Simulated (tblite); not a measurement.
# Geometry relaxation, with input and output: C2H6GeS2

The run: geometry relaxation of C2H6GeS2, SMILES C[C](=S)[GeH2][SH]. Method and program: GFN2-xTB geometry optimisation, gas phase (tblite 0.8.0).

It belongs to a series of runs on one base structure; here: H on Ge replaced by C(S)CH3.

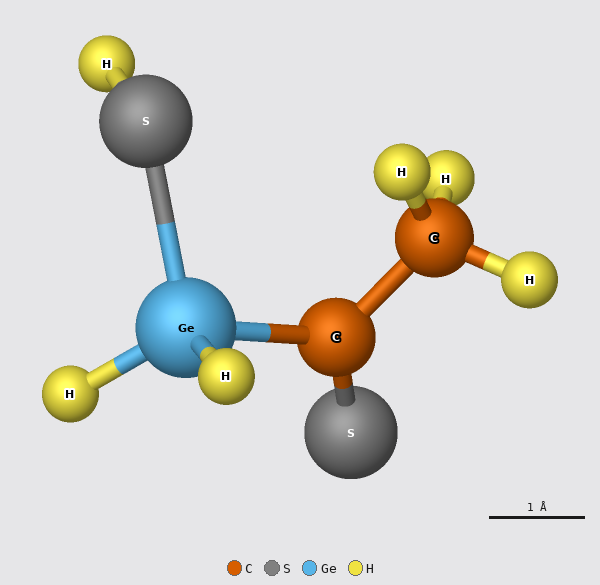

Fig. 1: The starting structure (ball-and-stick view, seen at a tilt). Sticks mark near contacts.

**The input**
```
{"job": {"kind": "relax", "xc": "GFN2-xTB", "basis": "xTB"}, "charge": 0, "multiplicity": 1}
C     -1.320000    -0.774700    -0.081400
C     -0.679700     0.480100    -0.585600
S     -1.185000     1.195500    -1.698400
Ge     0.896400     1.067200     0.364500
S      1.997700    -0.795800     0.909900
H     -1.274700    -1.564800    -0.884800
H     -0.748200    -1.181700     0.757000
H     -2.405100    -0.632600     0.134500
H      1.806400     1.991200    -0.433600
H      0.380300     1.670600     1.707100
H      2.537200    -1.452400    -0.215100
```

The first line tells a small driver script what to run in tblite; the rest is the geometry in Å.

Run on 1 CPU thread, shared host.

Command:
```bash
OMP_NUM_THREADS=1 python <driver script> task.json out
```

**Output**
```
step      E/eV     max force
  0    -426.75480   15.944
  1    -427.59428    6.192
  2    -428.02975    3.656
  3    -428.20789    2.246
  4    -428.26488    0.633
  5    -428.29347    0.580
  6    -428.39128    0.521
  7    -428.40000    0.374
  8    -428.42402    0.485
  9    -428.43018    0.316
 10    -428.43556    0.130
 11    -428.43779    0.127
 12    -428.44124    0.165
 13    -428.44454    0.184
 14    -428.44822    0.201
 15    -428.45093    0.179
 16    -428.45299    0.124
 17    -428.45470    0.158
 18    -428.45636    0.152
 19    -428.45785    0.097
 20    -428.45916    0.094
 21    -428.46061    0.122
 22    -428.46245    0.168
 23    -428.46430    0.138
 24    -428.46564    0.088
 25    -428.46641    0.068
 26    -428.46689    0.063
 27    -428.46726    0.062
 28    -428.46753    0.041
 29    -428.46771    0.037
 30    -428.46786    0.044
 31    -428.46806    0.056
 32    -428.46829    0.065
 33    -428.46853    0.064
 34    -428.46871    0.049
 35    -428.46880    0.026
 36    -428.46887    0.026
 37    -428.46895    0.035
 38    -428.46907    0.042
 39    -428.46921    0.043
 40    -428.46932    0.030
 41    -428.46939    0.025
 42    -428.46948    0.038
 43    -428.46961    0.049
 44    -428.46979    0.051
 45    -428.46998    0.037
 46    -428.47013    0.035
 47    -428.47030    0.043
 48    -428.47058    0.079
 49    -428.47109    0.110
 50    -428.47184    0.111
 51    -428.47257    0.071
 52    -428.47312    0.066
 53    -428.47357    0.065
 54    -428.47415    0.101
 55    -428.47491    0.108
 56    -428.47563    0.077
 57    -428.47609    0.108
 58    -428.47694    0.083
 59    -428.47797    0.092
 60    -428.47923    0.104
 61    -428.48020    0.084
 62    -428.48077    0.063
 63    -428.48117    0.072
 64    -428.48156    0.061
 65    -428.48197    0.055
 66    -428.48283    0.072
 67    -428.48360    0.090
 68    -428.48468    0.106
 69    -428.48567    0.103
 70    -428.48470    0.229
 71    -428.48725    0.086
 72    -428.48801    0.055
 73    -428.48953    0.140
 74    -428.49027    0.044
 75    -428.49072    0.035
 76    -428.49103    0.044
 77    -428.49116    0.035
 78    -428.49142    0.036
 79    -428.49175    0.050
 80    -428.49205    0.044
 81    -428.49227    0.035
 82    -428.49250    0.046
 83    -428.49265    0.041
 84    -428.49278    0.034
 85    -428.49290    0.031
 86    -428.49301    0.023
 87    -428.49309    0.024
 88    -428.49321    0.033
 89    -428.49339    0.058
 90    -428.49375    0.088
 91    -428.49440    0.124
 92    -428.49558    0.136
 93    -428.49734    0.137
 94    -428.49903    0.175
 95    -428.49174    0.391
 96    -428.50076    0.077
 97    -428.50137    0.096
 98    -428.50279    0.145
 99    -428.50464    0.143
100    -428.50745    0.162
101    -428.51010    0.175
102    -428.49388    0.646
103    -428.51193    0.083
104    -428.51255    0.052
105    -428.51314    0.084
106    -428.51334    0.062
107    -428.51343    0.030
108    -428.51352    0.025
109    -428.51356    0.015
110    -428.51358    0.020
111    -428.51360    0.017
112    -428.51368    0.027
113    -428.51377    0.031
114    -428.51396    0.050
115    -428.51427    0.065
116    -428.51473    0.070
117    -428.51522    0.066
118    -428.51582    0.069
119    -428.51600    0.074
120    -428.51615    0.048
121    -428.51634    0.024
122    -428.51639    0.013
123    -428.51641    0.007
```

**Trajectory as extended XYZ (Å, eV, eV/Å), 10 of the 124 frames kept, from step=0 to step=123**
```
11
Properties=species:S:1:pos:R:3:forces:R:3 step=0 energy=-426.75480
C    -1.3200   -0.7747   -0.0814   -0.4010  -1.2400  -0.3290
C    -0.6797    0.4801   -0.5856    4.3880  -7.7410  10.9510
S    -1.1850    1.1955   -1.6984   -5.6460   8.1340 -12.4970
Ge    0.8964    1.0672    0.3645    0.9960  -0.0740   0.7720
S     1.9977   -0.7958    0.9099    0.7800  -0.7600  -0.1800
H    -1.2747   -1.5648   -0.8848   -0.0730   0.7280   0.5630
H    -0.7482   -1.1817    0.7570   -0.4440   0.0410   0.2090
H    -2.4051   -0.6326    0.1345    0.8740  -0.0570   0.0490
H     1.8064    1.9912   -0.4336   -0.2350   0.0990   0.1280
H     0.3803    1.6706    1.7071    0.5060  -0.1920  -0.4070
H     2.5372   -1.4524   -0.2151   -0.7430   1.0610   0.7410
11
Properties=species:S:1:pos:R:3:forces:R:3 step=14 energy=-428.44822
C    -1.3454   -0.8299   -0.1045    0.0020   0.0640  -0.0590
C    -0.6715    0.3997   -0.5924    0.0770   0.0310   0.0180
S    -1.2334    1.2971   -1.8201    0.0350  -0.0430   0.0320
Ge    0.9680    0.9712    0.3880   -0.0050   0.0850  -0.1060
S     2.1382   -0.7841    1.0326    0.1120  -0.0410  -0.0350
H    -1.3258   -1.5958   -0.8830    0.0140  -0.0050   0.0410
H    -0.8337   -1.2064    0.7868   -0.1860  -0.0380  -0.0670
H    -2.3955   -0.6238    0.1077    0.0390  -0.0490   0.0530
H     1.7722    1.9710   -0.4182   -0.0690  -0.0770   0.0210
H     0.5480    1.6148    1.6778   -0.0160   0.0680   0.0830
H     2.3842   -1.2111   -0.2007   -0.0050   0.0040   0.0190
11
Properties=species:S:1:pos:R:3:forces:R:3 step=27 energy=-428.46726
C    -1.3811   -0.8406   -0.1104   -0.0100  -0.0110   0.0060
C    -0.6544    0.3752   -0.5483    0.0080   0.0260  -0.0230
S    -1.1488    1.2756   -1.8032    0.0150   0.0040  -0.0060
Ge    0.9735    0.9692    0.4259    0.0450  -0.0050   0.0420
S     2.2635   -0.7305    1.0161   -0.0360   0.0260  -0.0020
H    -1.3443   -1.5920   -0.9009   -0.0110  -0.0240   0.0030
H    -0.9427   -1.2588    0.7965   -0.0020   0.0000   0.0130
H    -2.4325   -0.6127    0.0631   -0.0230  -0.0060  -0.0050
H     1.7186    1.9435   -0.4494   -0.0220   0.0290  -0.0170
H     0.5843    1.6631    1.7089    0.0180  -0.0290  -0.0060
H     2.3692   -1.1892   -0.2244    0.0170  -0.0120  -0.0060
11
Properties=species:S:1:pos:R:3:forces:R:3 step=41 energy=-428.46939
C    -1.3903   -0.8391   -0.1091   -0.0090   0.0110   0.0020
C    -0.6511    0.3708   -0.5466    0.0040  -0.0100  -0.0020
S    -1.1217    1.2654   -1.8148   -0.0020  -0.0080  -0.0080
Ge    0.9755    0.9692    0.4283    0.0020   0.0000   0.0050
S     2.2748   -0.7214    1.0075    0.0190  -0.0160   0.0020
H    -1.3479   -1.6004   -0.8908   -0.0010   0.0050   0.0130
H    -0.9695   -1.2514    0.8093    0.0000   0.0140  -0.0040
H    -2.4429   -0.6015    0.0454   -0.0150  -0.0130  -0.0020
H     1.6780    1.9661   -0.4569    0.0180   0.0140  -0.0020
H     0.6107    1.6389    1.7288   -0.0170  -0.0040   0.0060
H     2.3898   -1.1939   -0.2271    0.0010   0.0070  -0.0100
11
Properties=species:S:1:pos:R:3:forces:R:3 step=55 energy=-428.47491
C    -1.4416   -0.7962   -0.0736    0.0090  -0.0220  -0.0100
C    -0.6398    0.3465   -0.5776    0.0000   0.0180  -0.0120
S    -1.0272    1.1613   -1.9263    0.0090  -0.0430   0.0610
Ge    0.9744    0.9399    0.4279    0.0000  -0.0840   0.0680
S     2.3818   -0.6988    0.9131   -0.0480   0.0010  -0.0040
H    -1.3369   -1.6374   -0.7618   -0.0020  -0.0230   0.0030
H    -1.1016   -1.1121    0.9142    0.0000   0.0260   0.0010
H    -2.5036   -0.5507   -0.0351    0.0400   0.0390  -0.0240
H     1.6376    2.0344   -0.3622    0.0130   0.0410  -0.0440
H     0.5734    1.4595    1.7862   -0.0220   0.0330   0.0050
H     2.4889   -1.1436   -0.3308    0.0010   0.0150  -0.0450
11
Properties=species:S:1:pos:R:3:forces:R:3 step=68 energy=-428.48468
C    -1.4956   -0.7471   -0.0285   -0.0340  -0.0110   0.0040
C    -0.5894    0.2822   -0.5935   -0.0880   0.0560   0.0210
S    -0.8581    0.9817   -2.0322    0.0320  -0.0250  -0.0010
Ge    0.9729    0.8901    0.4711    0.0380   0.0080  -0.0610
S     2.4701   -0.7077    0.7601    0.0000  -0.0360  -0.0260
H    -1.3316   -1.6967   -0.5441    0.0420  -0.0030   0.0680
H    -1.3113   -0.8834    1.0408   -0.0030  -0.0340  -0.0920
H    -2.5395   -0.4789   -0.1940    0.0180   0.0120   0.0030
H     1.5700    2.0851   -0.2342   -0.0050  -0.0230   0.0220
H     0.5217    1.2556    1.8632    0.0110   0.0230   0.0320
H     2.5964   -0.9781   -0.5347   -0.0120   0.0330   0.0290
11
Properties=species:S:1:pos:R:3:forces:R:3 step=82 energy=-428.49250
C    -1.5506   -0.7060    0.0002    0.0120  -0.0120  -0.0080
C    -0.5821    0.2555   -0.5785   -0.0150   0.0030   0.0030
S    -0.6968    0.7999   -2.1024   -0.0050   0.0140   0.0110
Ge    0.9657    0.8557    0.5134   -0.0030   0.0080   0.0160
S     2.4787   -0.7484    0.6157    0.0040   0.0070   0.0390
H    -1.2958   -1.7132   -0.3373    0.0170  -0.0140   0.0090
H    -1.5081   -0.6947    1.0905   -0.0120   0.0170  -0.0080
H    -2.5628   -0.4976   -0.3423   -0.0190   0.0010  -0.0050
H     1.5489    2.0884   -0.1299    0.0020   0.0010  -0.0030
H     0.5546    1.1313    1.9425    0.0070  -0.0050  -0.0130
H     2.6537   -0.7682   -0.6978    0.0130  -0.0190  -0.0400
11
Properties=species:S:1:pos:R:3:forces:R:3 step=96 energy=-428.50076
C    -1.5618   -0.7089   -0.0111   -0.0060  -0.0180   0.0340
C    -0.6028    0.2676   -0.5770    0.0020   0.0490   0.0320
S    -0.7631    0.9101   -2.0566   -0.0020  -0.0210   0.0180
Ge    0.9731    0.8275    0.5103    0.0170   0.0180  -0.0060
S     2.4954   -0.7730    0.5864   -0.0060  -0.0020   0.0180
H    -1.1839   -1.7238   -0.1664    0.0390   0.0450  -0.0060
H    -1.6500   -0.5599    1.0675   -0.0400  -0.0110  -0.0190
H    -2.5391   -0.6384   -0.4880    0.0390   0.0080   0.0010
H     1.5554    2.0716   -0.1110    0.0030  -0.0080  -0.0540
H     0.6057    1.1256    1.9484   -0.0250  -0.0690  -0.0230
H     2.6766   -0.7958   -0.7284   -0.0220   0.0100   0.0050
11
Properties=species:S:1:pos:R:3:forces:R:3 step=109 energy=-428.51356
C    -1.5277   -0.7250   -0.0227    0.0080  -0.0060   0.0030
C    -0.6427    0.3391   -0.5475   -0.0010  -0.0030  -0.0040
S    -0.9245    1.1155   -1.9417    0.0030  -0.0040   0.0020
Ge    0.9855    0.8281    0.4859    0.0000   0.0030   0.0050
S     2.4189   -0.8503    0.5977    0.0030   0.0040  -0.0060
H    -0.9730   -1.6671    0.0105   -0.0100   0.0100   0.0020
H    -1.8135   -0.4910    1.0056    0.0020   0.0040  -0.0070
H    -2.4182   -0.8503   -0.6358    0.0080  -0.0060  -0.0020
H     1.6146    2.0199   -0.1886   -0.0010   0.0060   0.0060
H     0.6423    1.1521    1.9207    0.0020   0.0000   0.0000
H     2.6438   -0.8685   -0.7101   -0.0130  -0.0070  -0.0010
11
Properties=species:S:1:pos:R:3:forces:R:3 step=123 energy=-428.51641
C    -1.5248   -0.7119   -0.0121    0.0010  -0.0060   0.0020
C    -0.6173    0.3292   -0.5440   -0.0010  -0.0020   0.0030
S    -0.8465    1.0562   -1.9740   -0.0010   0.0010  -0.0010
Ge    0.9907    0.8299    0.5138    0.0020  -0.0040  -0.0010
S     2.4511   -0.8277    0.5106   -0.0020   0.0020  -0.0030
H    -0.9588   -1.6309    0.1631   -0.0020   0.0060   0.0000
H    -1.9145   -0.3920    0.9573    0.0000   0.0010  -0.0070
H    -2.3504   -0.9150   -0.6915    0.0000   0.0020   0.0030
H     1.5839    2.0704   -0.1040    0.0000  -0.0010   0.0010
H     0.6591    1.0684    1.9682    0.0000   0.0000   0.0000
H     2.5328   -0.8739   -0.8134    0.0020   0.0010   0.0030
```

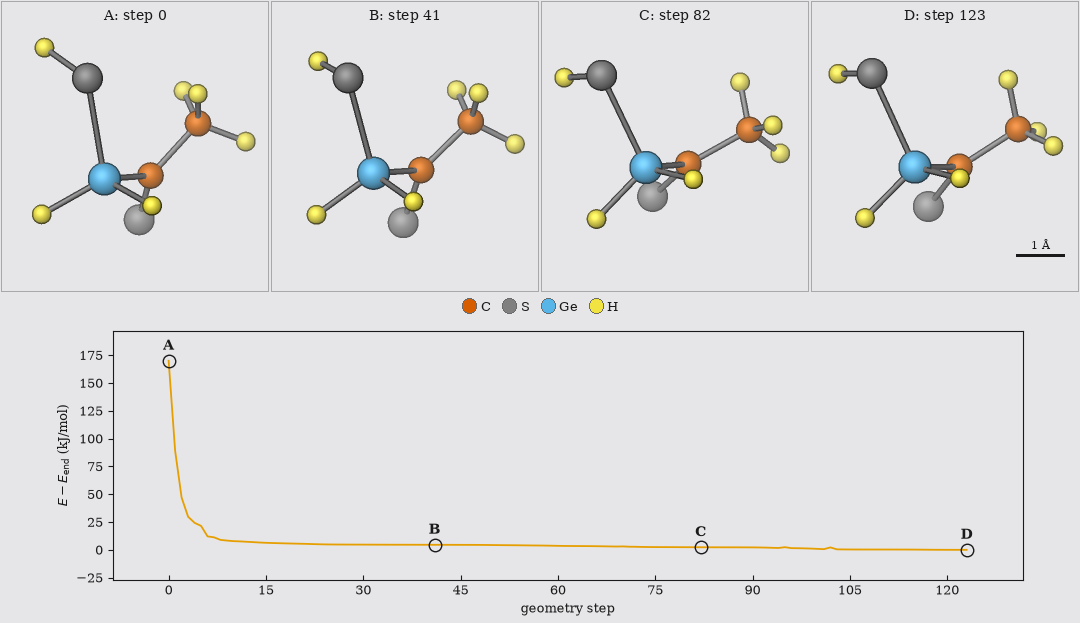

Fig. 2: Frames of the relaxation (ball-and-stick view, seen at a tilt) above the curves, on which the letters mark them (steps are counted from 0).

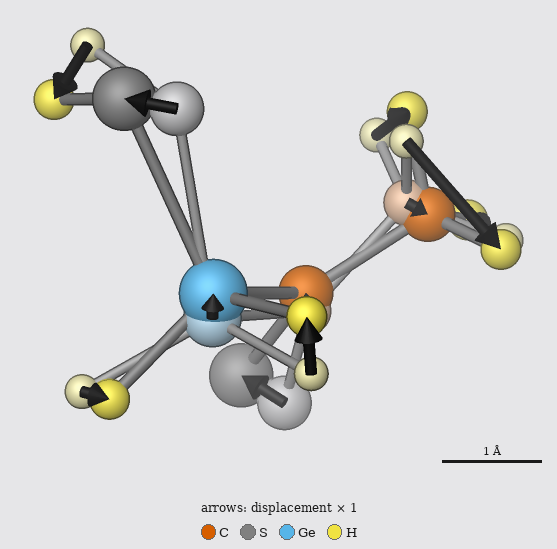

Fig. 3: Start (faint) and end (solid) with the displacements as black arrows, at true length (ball-and-stick view, seen at a tilt). The two geometries are laid on each other by the best rigid fit. H7 moves most after the best rigid fit: 1.47 Å. By element the largest moves are H 1.47 Å, S 0.55 Å, Ge 0.27 Å, C 0.24 Å. Among the contacts that change: C2–S3 1.416 → 1.620 Å, S5–H11 1.410 → 1.327 Å, C2–Ge4 1.932 → 1.989 Å, Ge4–H10 1.560 → 1.511 Å. Among the angles that change: Ge4–S5–H11 112.5° → 93.9°, C2–Ge4–H9 114.5° → 107.9°, C2–Ge4–H10 105.7° → 112.0°. Over 123 geometry steps the energy falls by 170.0 kJ/mol. Largest force component: 12 eV/Å at the start, 0.007 eV/Å at the end. (Atoms are counted from 1 in the order of the input.)

**Key numbers**

```json
{"quantity": "outcome", "value": "converged"}
{"quantity": "total energy", "value": "−428.5164 eV"}
{"quantity": "wall time", "value": "1.2 s"}
{"quantity": "peak memory", "value": "0.18 GiB"}
```

Hardware: one thread of Arm Neoverse N1. The machine was shared with other jobs.
